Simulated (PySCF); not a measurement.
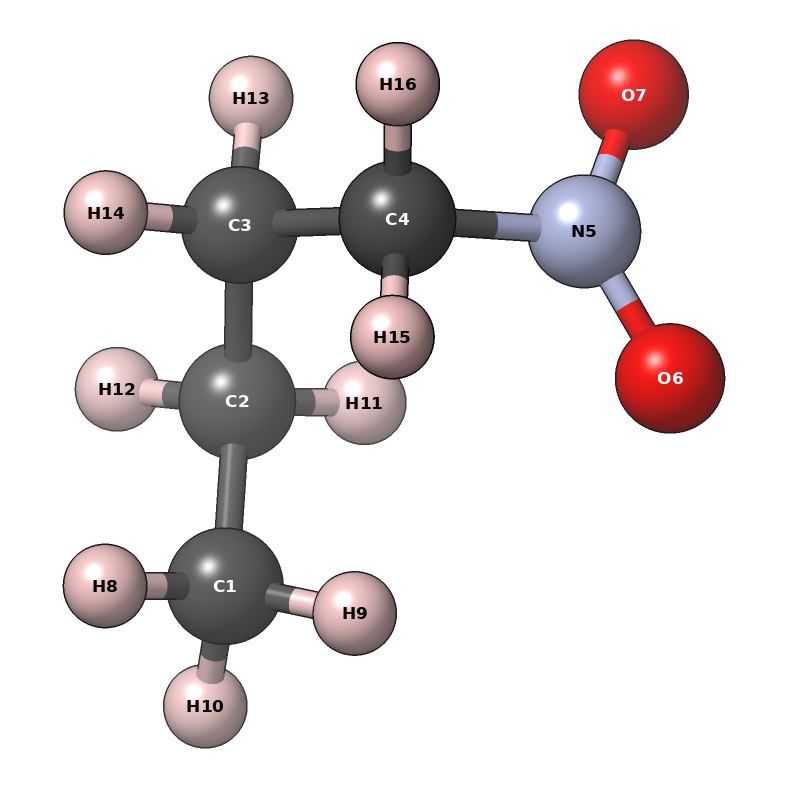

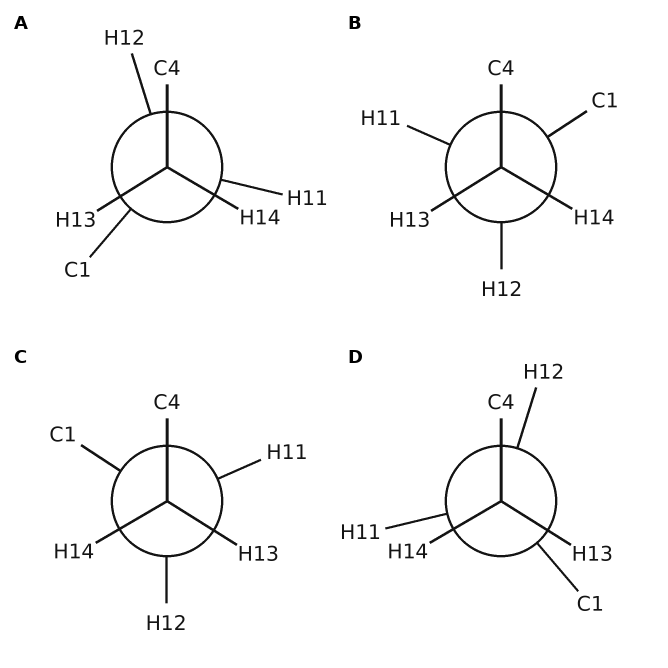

Distant atoms are faded towards the background colour. Bonds that would overlap in a projection are set slightly apart. The computed structure is the end point of a PBE0-D3(BJ)/def2-SVP optimisation. No frequency run is at hand to confirm it as a minimum.

**Which Newman projection shows the view along C3–C2, with C3 in front?**

B. The torsion angle C4–C3–C2–C1 is 57°, synclinal (gauche).

Run time: the PBE0-D3(BJ)/def2-SVP geometry optimisation behind this (16 atoms in its input) took 57 s of wall time on one thread of Arm Neoverse V1, with a peak memory of 0.63 GiB. The host was shared with other jobs.
